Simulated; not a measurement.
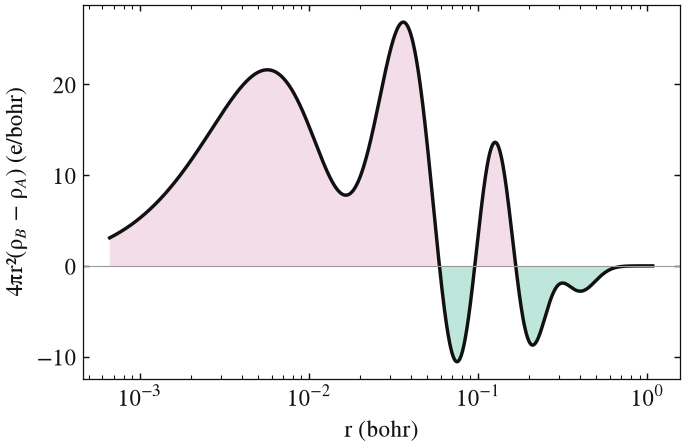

Two nuclei with the same 20 electrons, [Ar] 4s2, were computed: Os⁵⁶⁺; Po⁶⁴⁺. Computed with the in-house radial solver: scalar-relativistic Kohn-Sham, PBE, spin-polarised, spherical densities, finite nucleus.

The plot shows the radial density of run B less that of run A; on the logarithmic r axis, areas aren't charges.

**Which run is A and which is B? Where does the charge move?**

A is Os⁵⁶⁺; B is Po⁶⁴⁺. B holds 1.5 electrons more than A where the difference is positive (most at r = 0.036 bohr) and 1.5 electrons fewer where it is negative (most at r = 0.075 bohr), with no net change. The larger nuclear charge draws every shell in.

Two timed runs behind this took 0.13 s of wall time each, on one thread (processor not recorded).
